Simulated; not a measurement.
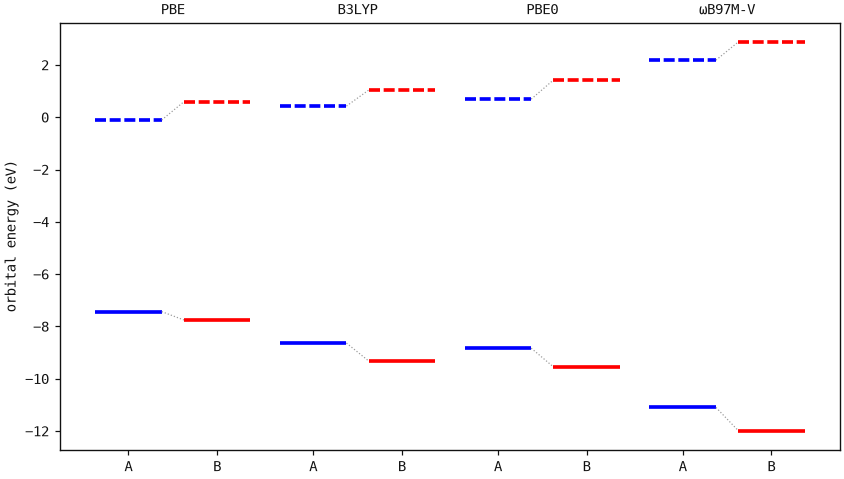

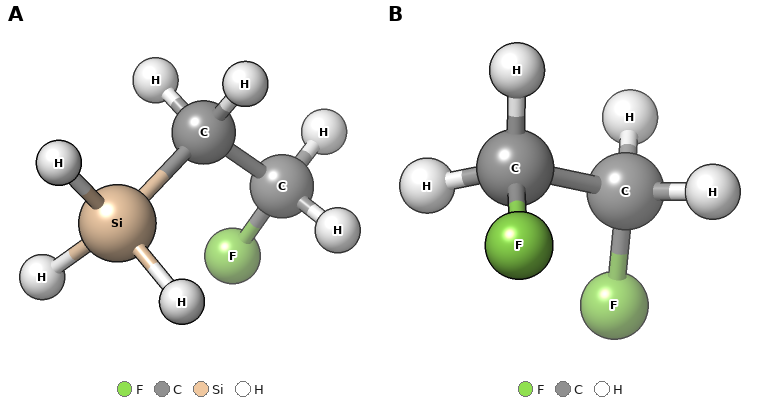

One change: A, C₂H₇FSi (SMILES FCC[SiH3]), becomes B, C₂H₄F₂ (SMILES FCCF). SiH₃ on C is replaced by F. HOMO (solid) and LUMO (dashed) computed in def2-TZVPP at PBE0-D4/def2-TZVP geometries, both minima by their frequencies, gas phase. Empty levels above zero depend strongly on the basis.

**What does the change do to HOMO and LUMO?**

PBE: the HOMO falls by 0.32 eV, the LUMO rises by 0.70 eV, and the separation goes from 7.33 to 8.35 eV. B3LYP: the HOMO falls by 0.68 eV, the LUMO rises by 0.61 eV, and the separation goes from 9.06 to 10.36 eV. PBE0: the HOMO falls by 0.71 eV, the LUMO rises by 0.73 eV, and the separation goes from 9.52 to 10.97 eV. ωB97M-V: the HOMO falls by 0.88 eV, the LUMO rises by 0.69 eV, and the separation goes from 13.28 to 14.86 eV.

**Do the functionals agree on the effect?**

They agree on the direction for both levels; the HOMO shift lies between −0.88 and −0.32 eV and the LUMO shift between 0.61 and 0.73 eV, while the separations themselves differ by up to 6.5 eV between functionals.

Caveats: one conformer of each flexible molecule.
